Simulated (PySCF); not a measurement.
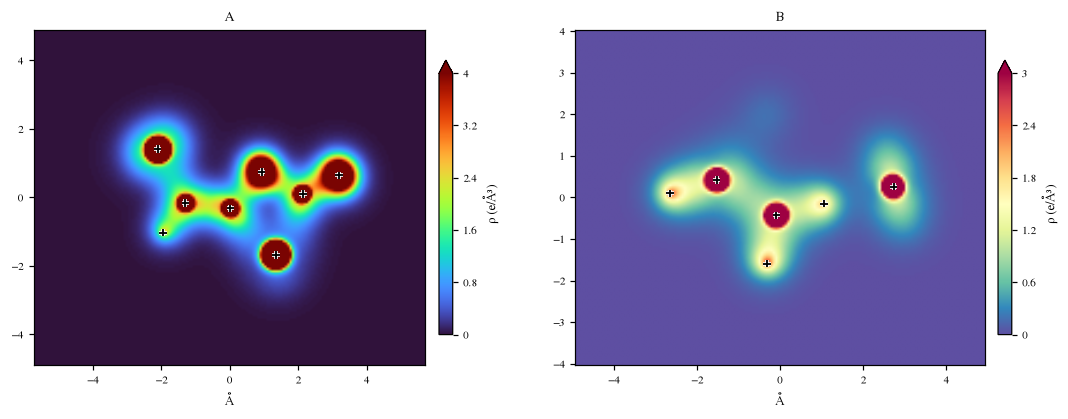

The electron density of 2 systems, each on a plane through atoms (crosses mark nuclei in the plane).

These are results of PBE/pcSseg-1, SCF density, gas phase, non-relativistic in PySCF, not measurements.

System 1: C$_{3}$H$_{6}$O$_{2}$SSi$_{2}$, the plane of atoms O1, C2 and O3. Geometry: GFN2-xTB.

```xyz
14

O    -2.2655    1.4600    2.5887
C    -1.8766    1.1001    1.5194
O    -0.5673    1.0715    1.1390
C    -0.6480    0.5721   -0.1639
C     0.4068    0.3631   -0.9355
S     2.0699    0.7589   -0.4718
Si    2.7711   -1.2432   -0.1382
Si   -2.5500    0.4138   -0.1749
H     0.2810   -0.0334   -1.9299
H     4.1823   -1.0482    0.1354
H     2.0239   -1.8121    0.9768
H     2.5176   -2.0061   -1.3573
H    -3.0699   -0.9479   -0.1677
H    -3.2753    1.3514   -1.0201
```

System 2: B$_{3}$H$_{7}$S···BH$_{3}$, the plane of atoms B4, B2 and H6. Geometry: GFN2-xTB.

```tsv
atom	x (Å)	y (Å)	z (Å)
B	-0.1526	1.3452	1.1140
B	-0.0632	-0.7492	0.3744
B	-1.1387	-0.2315	-2.2712
B	0.9694	0.0548	1.4168
H	1.4541	-0.2364	2.4385
H	-0.3845	-1.7818	0.8424
H	-1.1689	-1.3642	-2.5648
S	1.8809	-0.6445	-0.0822
H	2.4032	-1.7152	0.5379
H	0.0978	1.6959	2.2295
H	0.4267	1.8717	0.2193
H	-0.6487	-0.4534	-0.6186
H	-0.2200	0.4104	-2.6086
H	-1.3141	1.4892	0.9782
H	-2.1415	0.3088	-2.0055
```

Question: Which map belongs to which system?

Answer: Panel A is system 1, C$_{3}$H$_{6}$O$_{2}$SSi$_{2}$: the plane holds O, C, S, Si and H. C–O (1.19 Å): the density is about 3.4 e/Å³ at the midpoint. Panel B is system 2, B$_{3}$H$_{7}$S···BH$_{3}$: the plane holds B and H. B3···H12 (1.74 Å): the density falls to about 0.23 e/Å³ on the way.

Of two timed runs behind this (PBE/pcSseg-1 NMR shielding; inputs of 14 to 15 atoms), the shorter needed 20 s of wall time and the longer 46 s, on one thread of Arm Neoverse V1 or Arm Neoverse V2. The hosts were shared with other jobs, which can slow a run.
